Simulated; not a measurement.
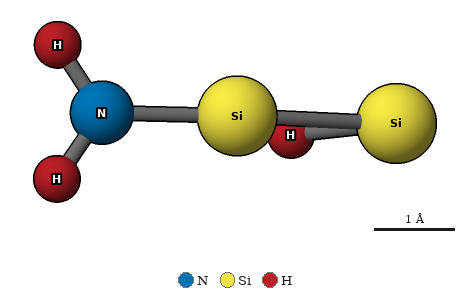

Figure 1. The starting structure (ball-and-stick view, seen at a tilt).

# Nudged elastic band of Si2NH3

System: Si2NH3.
Method: UKS B3LYP-D4/def2-SVP.

It belongs to a series of runs on one base structure; here: band between the two ends.

## Input
```yaml
crystal:
  periodic: [false, false, false]
  atoms:
    - { symbol: "N", position_ang: [-0.962924, 0.242727, -0.690851] }
    - { symbol: Si, position_ang: [0.46443, 0.393984, 0.228347] }
    - { symbol: Si, position_ang: [2.196904, 0.107436, 1.422739] }
    - { symbol: H, position_ang: [-1.895812, 0.331565, -0.297952] }
    - { symbol: H, position_ang: [-0.970347, 0.018739, -1.682002] }
    - { symbol: H, position_ang: [1.16775, -1.094451, 1.019718] }
magnetization:
  spin_polarized: true
basis:
  gaussian: { orbitals: def2-SVP }
hamiltonian:
  xc: b3lyp
  dispersion: d4
neb:
  order_check: false
  images: 5
  f_tol: 0.05
  max_iterations: 60
  final_atoms:
    - { symbol: "N", position_ang: [-1.48913374, 0.33990273, -0.28015868] }
    - { symbol: Si, position_ang: [0.06093102, 0.12420123, -0.73123705] }
    - { symbol: Si, position_ang: [1.75193671, 0.12940396, 0.93666588] }
    - { symbol: H, position_ang: [-1.75304849, 0.1663562, 0.69264423] }
    - { symbol: H, position_ang: [0.33136886, 0.34510773, -2.18257385] }
    - { symbol: H, position_ang: [1.09794664, -1.10497185, 1.56465847] }
  initial_path:
    images:
      - { positions_ang: [[-0.962924, 0.242727, -0.690851], [0.46443, 0.393984, 0.228347], [2.196904, 0.107436, 1.422739], [-1.895812, 0.331565, -0.297952], [-0.970347, 0.018739, -1.682002], [1.16775, -1.094451, 1.019718]] }
      - { positions_ang: [[-1.07495247, 0.30913379, -0.63095364], [0.38176563, 0.14175184, -0.14287487], [1.93770609, -0.07768919, 1.25902161], [-1.91674705, 0.23879213, -0.15006054], [-0.79832208, 0.27706603, -1.77718467], [1.47055088, -0.8890546, 1.4420511]] }
      - { positions_ang: [[-1.18698093, 0.37554058, -0.57105627], [0.29910126, -0.11048032, -0.51409673], [1.67850818, -0.26281437, 1.09530423], [-1.9376821, 0.14601927, -0.00216908], [-0.62629716, 0.53539305, -1.87236733], [1.77335175, -0.68365821, 1.86438419]] }
      - { positions_ang: [[-1.2990094, 0.44194737, -0.51115891], [0.21643689, -0.36271248, -0.8853186], [1.41931027, -0.44793956, 0.93158684], [-1.95861714, 0.0532464, 0.14572237], [-0.45427225, 0.79372008, -1.96755], [2.07615263, -0.47826181, 2.28671729]] }
      - { positions_ang: [[-1.36238418, 0.40793249, -0.43415884], [0.1646016, -0.20040791, -0.83395808], [1.53018575, -0.25549172, 0.93327986], [-1.89009426, 0.09094967, 0.32802966], [-0.19239188, 0.64418263, -2.03922462], [1.75008397, -0.68716516, 2.04603102]] }
      - { positions_ang: [[-1.42575896, 0.37391761, -0.35715876], [0.11276631, -0.03810334, -0.78259757], [1.64106123, -0.06304388, 0.93497287], [-1.82157138, 0.12865294, 0.51033695], [0.06948849, 0.49464518, -2.11089924], [1.42401531, -0.8960685, 1.80534475]] }
      - { positions_ang: [[-1.48913374, 0.33990273, -0.28015868], [0.06093102, 0.12420123, -0.73123705], [1.75193671, 0.12940396, 0.93666588], [-1.75304849, 0.1663562, 0.69264423], [0.33136886, 0.34510773, -2.18257385], [1.09794664, -1.10497185, 1.56465847]] }
```

Machine: 2 threads of Arm Neoverse V1, 24 GiB of memory available, shared host.

Launched with:
```bash
dft run input.yaml --threads 2 --pin off --max-ram 3072MiB --backend cpu --events-out ev --progress --plain --runs-dir out
```

## Output
```
Engine: dft, aarch64-unknown-linux-gnu
Functional definition: B3LYP
  parameter a0 = 0.2
  parameter ax = 0.72
  parameter ac = 0.81
  exchange = (1 - a0 - ax)*slater_x + ax*b88_x + a0*exact_x
  correlation = (1 - ac)*vwn_rpa_c + ac*lyp_c
667 factors; integrals over basis functions are off by at most 5.0e-4 eV
mean field evaluation 1: about -17281.1936 eV, gradient 3.7e1 eV
mean field evaluation 2: about -17267.5842 eV, gradient 6.2e1 eV
mean field evaluation 4: about -17286.3773 eV, gradient 7.5e0 eV
mean field evaluation 8: about -17286.8782 eV, gradient 2.8e-1 eV
mean field evaluation 16: about -17286.8789 eV, gradient 5.8e-5 eV
mean field -17286.87889637 eV, -635.2810819743 hartree, gradient 5.8e-5 eV, S^2 0.000000; 1 other end points of the search recorded, 0 dependent functions left out
the calculation of the forces begins
reference -17286.87912234 eV, -635.2810902783 hartree; 19, 19 occupied and 46, 46 virtual orbitals, 667 factors
667 factors; integrals over basis functions are off by at most 1.0e-3 eV
mean field evaluation 32: about -17285.9095 eV, gradient 1.4e-3 eV
mean field -17285.90952969 eV, -635.2454584059 hartree, gradient 5.2e-6 eV, S^2 0.000000; 2 other end points of the search recorded, 0 dependent functions left out
[... from here on the field's lines of each further geometry are left out, up to the last ...]
NEB iter   1: max|band force component| = 3.815e1 eV/Å  barrier→ = 13.9540 eV  barrier← = 12.9994 eV  Δτ_max = 0.2000 Å  (1038 SCF iters)
NEB iter   2: max|band force component| = 1.287e1 eV/Å  barrier→ = 6.3286 eV  barrier← = 5.3740 eV  Δτ_max = 0.2000 Å  (304 SCF iters)
NEB iter   3: max|band force component| = 6.839e0 eV/Å  barrier→ = 4.3001 eV  barrier← = 3.3456 eV  Δτ_max = 0.2000 Å  (266 SCF iters)
NEB iter   4: max|band force component| = 4.096e0 eV/Å  barrier→ = 3.9480 eV  barrier← = 2.9934 eV  Δτ_max = 0.1892 Å  (408 SCF iters)
NEB iter   5: max|band force component| = 1.439e0 eV/Å  barrier→ = 3.2650 eV  barrier← = 2.3104 eV  Δτ_max = 0.2000 Å  (344 SCF iters)
NEB iter   6: max|band force component| = 2.830e0 eV/Å  barrier→ = 2.4871 eV  barrier← = 1.5325 eV  Δτ_max = 0.0992 Å  (325 SCF iters)
NEB iter   7: max|band force component| = 2.268e0 eV/Å  barrier→ = 2.4960 eV  barrier← = 1.5414 eV  Δτ_max = 0.1001 Å  (249 SCF iters)
NEB iter   8: max|band force component| = 1.384e0 eV/Å  barrier→ = 2.3680 eV  barrier← = 1.4134 eV  Δτ_max = 0.1859 Å  (279 SCF iters)
NEB iter   9: max|band force component| = 7.639e-1 eV/Å  barrier→ = 2.1921 eV  barrier← = 1.2375 eV  Δτ_max = 0.1162 Å  (332 SCF iters)
NEB iter  10: max|band force component| = 1.168e0 eV/Å  barrier→ = 2.1677 eV  barrier← = 1.2131 eV  CI = image 4  Δτ_max = 0.2000 Å  (317 SCF iters)
NEB iter  11: max|band force component| = 1.263e0 eV/Å  barrier→ = 2.5618 eV  barrier← = 1.6072 eV  CI = image 4  Δτ_max = 0.2000 Å  (264 SCF iters)
NEB iter  12: max|band force component| = 1.532e0 eV/Å  barrier→ = 2.7910 eV  barrier← = 1.8364 eV  CI = image 4  Δτ_max = 0.1739 Å  (231 SCF iters)
NEB iter  13: max|band force component| = 2.146e0 eV/Å  barrier→ = 2.9073 eV  barrier← = 1.9527 eV  CI = image 4  Δτ_max = 0.2000 Å  (220 SCF iters)
NEB iter  14: max|band force component| = 2.860e0 eV/Å  barrier→ = 2.9451 eV  barrier← = 1.9905 eV  CI = image 4  Δτ_max = 0.1976 Å  (211 SCF iters)
NEB iter  15: max|band force component| = 2.647e0 eV/Å  barrier→ = 2.9010 eV  barrier← = 1.9464 eV  CI = image 4  Δτ_max = 0.1844 Å  (207 SCF iters)
NEB iter  16: max|band force component| = 1.642e0 eV/Å  barrier→ = 2.9308 eV  barrier← = 1.9762 eV  CI = image 4  Δτ_max = 0.1985 Å  (211 SCF iters)
NEB iter  17: max|band force component| = 8.818e-1 eV/Å  barrier→ = 3.1309 eV  barrier← = 2.1763 eV  CI = image 4  Δτ_max = 0.1618 Å  (203 SCF iters)
NEB iter  18: max|band force component| = 3.347e0 eV/Å  barrier→ = 2.8468 eV  barrier← = 1.8922 eV  CI = image 4  Δτ_max = 0.0840 Å  (304 SCF iters)
NEB iter  19: max|band force component| = 1.878e0 eV/Å  barrier→ = 2.9433 eV  barrier← = 1.9887 eV  CI = image 4  Δτ_max = 0.0831 Å  (228 SCF iters)
NEB iter  20: max|band force component| = 5.983e-1 eV/Å  barrier→ = 3.0326 eV  barrier← = 2.0780 eV  CI = image 4  Δτ_max = 0.0999 Å  (204 SCF iters)
NEB iter  21: max|band force component| = 4.758e-1 eV/Å  barrier→ = 2.9570 eV  barrier← = 2.0024 eV  CI = image 4  Δτ_max = 0.1649 Å  (199 SCF iters)
NEB iter  22: max|band force component| = 6.466e-1 eV/Å  barrier→ = 2.9106 eV  barrier← = 1.9560 eV  CI = image 4  Δτ_max = 0.0826 Å  (200 SCF iters)
NEB iter  23: max|band force component| = 4.140e-1 eV/Å  barrier→ = 2.9061 eV  barrier← = 1.9515 eV  CI = image 4  Δτ_max = 0.0635 Å  (229 SCF iters)
NEB iter  24: max|band force component| = 2.395e-1 eV/Å  barrier→ = 2.9040 eV  barrier← = 1.9494 eV  CI = image 4  Δτ_max = 0.0839 Å  (252 SCF iters)
NEB iter  25: max|band force component| = 1.001e0 eV/Å  barrier→ = 2.9032 eV  barrier← = 1.9486 eV  CI = image 4  Δτ_max = 0.0416 Å  (248 SCF iters)
NEB iter  26: max|band force component| = 5.261e-1 eV/Å  barrier→ = 2.9026 eV  barrier← = 1.9481 eV  CI = image 4  Δτ_max = 0.0412 Å  (318 SCF iters)
NEB iter  27: max|band force component| = 3.457e-1 eV/Å  barrier→ = 2.9024 eV  barrier← = 1.9478 eV  CI = image 4  Δτ_max = 0.0412 Å  (277 SCF iters)
NEB iter  28: max|band force component| = 2.590e-1 eV/Å  barrier→ = 2.9022 eV  barrier← = 1.9476 eV  CI = image 4  Δτ_max = 0.0411 Å  (234 SCF iters)
NEB iter  29: max|band force component| = 1.409e-1 eV/Å  barrier→ = 2.9022 eV  barrier← = 1.9476 eV  CI = image 4  Δτ_max = 0.0413 Å  (271 SCF iters)
NEB iter  30: max|band force component| = 1.353e-1 eV/Å  barrier→ = 2.9022 eV  barrier← = 1.9476 eV  CI = image 4  Δτ_max = 0.0413 Å  (232 SCF iters)
NEB iter  31: max|band force component| = 1.362e-1 eV/Å  barrier→ = 2.9021 eV  barrier← = 1.9475 eV  CI = image 4  Δτ_max = 0.0207 Å  (215 SCF iters)
NEB iter  32: max|band force component| = 9.901e-2 eV/Å  barrier→ = 2.9021 eV  barrier← = 1.9475 eV  CI = image 4  Δτ_max = 0.0207 Å  (282 SCF iters)
the calculation of the forces begins
reference -17285.79765018 eV, -635.2413469098 hartree; 19, 19 occupied and 46, 46 virtual orbitals, 668 factors
667 factors; integrals over basis functions are off by at most 9.0e-4 eV
mean field evaluation 2176: about -17283.8414 eV, gradient 1.3e-1 eV
mean field evaluation 2208: about -17283.9743 eV, gradient 5.0e-4 eV
mean field -17283.97429821 eV, -635.1743399605 hartree, gradient 2.6e-5 eV, S^2 0.645850; 6 other end points of the search recorded, 0 dependent functions left out
the calculation of the forces begins
reference -17283.97453283 eV, -635.1743485829 hartree; 19, 19 occupied and 46, 46 virtual orbitals, 667 factors
NEB iter  33: max|band force component| = 4.597e-2 eV/Å  barrier→ = 2.9020 eV  barrier← = 1.9475 eV  CI = image 4  Δτ_max = 0.0000 Å  (677 SCF iters)
```

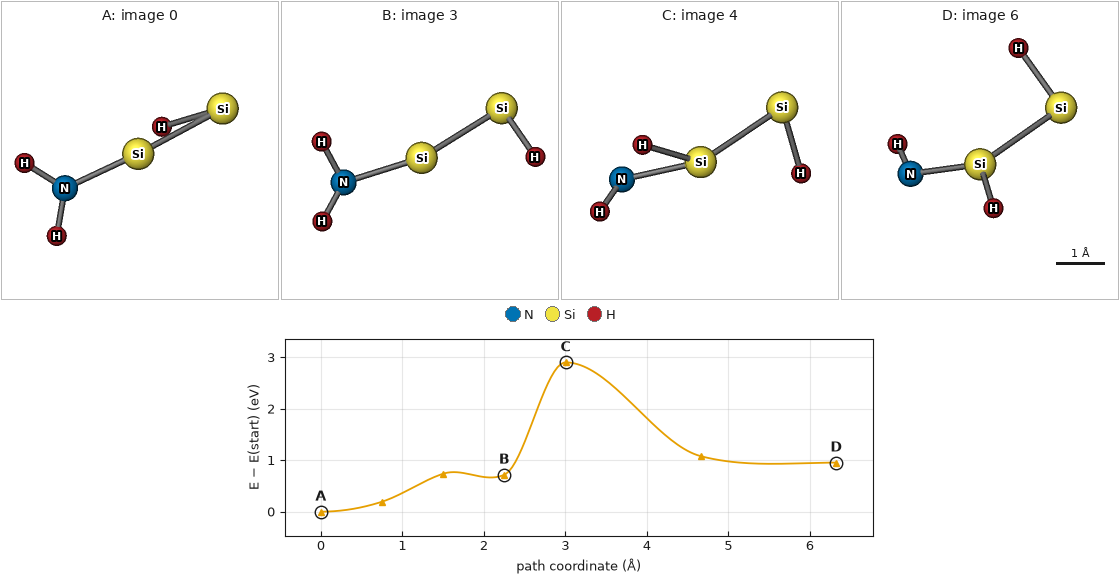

Figure 2. Images of the last band (counted from 0; ball-and-stick, seen at a tilt) above the energy along the path; the line is a cubic interpolation that uses the forces. The highest image is number 4, 2.902 eV above the start and 1.947 eV above the end (the climbing image); the end lies 0.955 eV above the start. The path is 6.33 Å long. The band converged in 33 iterations.

```
Total energy: -17284.19474667 eV, -635.1824412922 hartree
Atom 0 at    -1.336817    -0.309466    -0.581383 Å, force     0.001068     0.006960    -0.000377 eV/Å
Atom 1 at     0.159601     0.291168     0.003402 Å, force     0.001428    -0.003962     0.000015 eV/Å
Atom 2 at     2.218238    -0.538667     0.522335 Å, force    -0.001348     0.000777    -0.000765 eV/Å
Atom 3 at    -2.131924     0.340228    -0.585187 Å, force     0.000876    -0.002440    -0.001549 eV/Å
Atom 4 at    -0.570265     0.814031    -1.314891 Å, force    -0.002646    -0.001707     0.001655 eV/Å
Atom 5 at     1.661168    -0.597293     1.955724 Å, force     0.000622     0.000372     0.001021 eV/Å
Dipole moment:    -0.333014     0.235469     0.000379 e Å
this run last wrote the band of iteration 33 to [file]
```

## The last band as extended XYZ (Å, eV, eV/Å)
```
6
Properties=species:S:1:pos:R:3:forces:R:3 image=0 energy=-17287.09655
N    -0.9629    0.2427   -0.6909   -0.0023  -0.0017  -0.0022
Si    0.4644    0.3940    0.2283    0.0138  -0.0049   0.0080
Si    2.1969    0.1074    1.4227   -0.0040   0.0096  -0.0032
H    -1.8958    0.3316   -0.2980    0.0021  -0.0001   0.0000
H    -0.9703    0.0187   -1.6820   -0.0010   0.0012   0.0021
H     1.1678   -1.0945    1.0197   -0.0086  -0.0042  -0.0047
6
Properties=species:S:1:pos:R:3:forces:R:3 image=1 energy=-17286.90331
N    -1.0314    0.1899   -0.7374    0.0299   0.0919   0.0725
Si    0.2911    0.2544    0.3427   -0.0049   0.1364   0.0878
Si    2.2833    0.1048    1.1279   -0.0336   0.1343   0.1687
H    -2.0080    0.2485   -0.4621    0.0165   0.1356   0.0736
H    -0.9070    0.3418   -1.7345    0.0140  -0.3243  -0.1047
H     1.3720   -1.1395    1.4634   -0.0219  -0.1740  -0.2979
6
Properties=species:S:1:pos:R:3:forces:R:3 image=2 energy=-17286.35874
N    -1.0456    0.0634   -0.8678   -0.0011   0.0038   0.0294
Si    0.2850    0.0847    0.2468    0.0387   0.0905   0.0509
Si    2.2888    0.0745    0.9738    0.0293   0.1920   0.1661
H    -2.0172   -0.0683   -0.5952    0.0096   0.1071   0.2022
H    -0.9852    0.8319   -1.5382   -0.0047  -0.1652  -0.2513
H     1.4742   -0.9861    1.7807   -0.0718  -0.2281  -0.1973
6
Properties=species:S:1:pos:R:3:forces:R:3 image=3 energy=-17286.37808
N    -1.1119    0.0581   -0.8657    0.2142   1.0739  -0.2312
Si    0.2348   -0.0397    0.1832    0.3105  -0.7964   0.2598
Si    2.2881   -0.3375    0.6388    0.1309  -0.2938   0.0465
H    -2.1031   -0.0886   -0.7010    0.0154  -0.3497  -0.0126
H    -0.9602    0.9868   -1.2737   -0.7402   0.0394  -0.2599
H     1.6524   -0.5790    2.0183    0.0692   0.3266   0.1974
6
Properties=species:S:1:pos:R:3:forces:R:3 image=4 energy=-17284.19451
N    -1.3368   -0.3095   -0.5814    0.0011   0.0070  -0.0004
Si    0.1596    0.2912    0.0034    0.0014  -0.0040   0.0000
Si    2.2182   -0.5387    0.5223   -0.0013   0.0008  -0.0008
H    -2.1319    0.3402   -0.5852    0.0009  -0.0024  -0.0015
H    -0.5703    0.8140   -1.3149   -0.0026  -0.0017   0.0017
H     1.6612   -0.5973    1.9557    0.0006   0.0004   0.0010
6
Properties=species:S:1:pos:R:3:forces:R:3 image=5 energy=-17286.01827
N    -1.6060    0.2013   -0.4314   -0.0861   0.1848  -0.0215
Si    0.0066    0.2361   -0.5337   -0.1103  -0.0175  -0.1914
Si    1.9041   -0.8275    0.5367   -0.0993  -0.0179   0.0218
H    -2.1917   -0.0865    0.3396   -0.0175  -0.2814   0.3800
H     0.3397    0.8212   -1.8537    0.3874   0.0878  -0.1863
H     1.5473   -0.3447    1.9425   -0.0742   0.0441  -0.0026
6
Properties=species:S:1:pos:R:3:forces:R:3 image=6 energy=-17286.14197
N    -1.4891    0.3399   -0.2802   -0.0057  -0.0046   0.0148
Si    0.0609    0.1242   -0.7312    0.0037   0.0038  -0.0047
Si    1.7519    0.1294    0.9367   -0.0036  -0.0035   0.0007
H    -1.7530    0.1664    0.6926    0.0052   0.0037  -0.0150
H     0.3314    0.3451   -2.1826   -0.0024  -0.0002   0.0014
H     1.0979   -1.1050    1.5647    0.0028   0.0008   0.0027
```

## Summary

| quantity | value |
| --- | --- |
| outcome | converged |
| highest image above the start | 2.902 eV |
| highest image above the end | 1.948 eV |
| wall time | 5.6 min (CPU time 11 min) |
| peak memory | 0.17 GiB |

## Notes

⟨S²⟩ is 0.65 against 0.00 for a pure state: the solution is spin-contaminated. Whether the highest image is a saddle point, and of what order, was not checked.
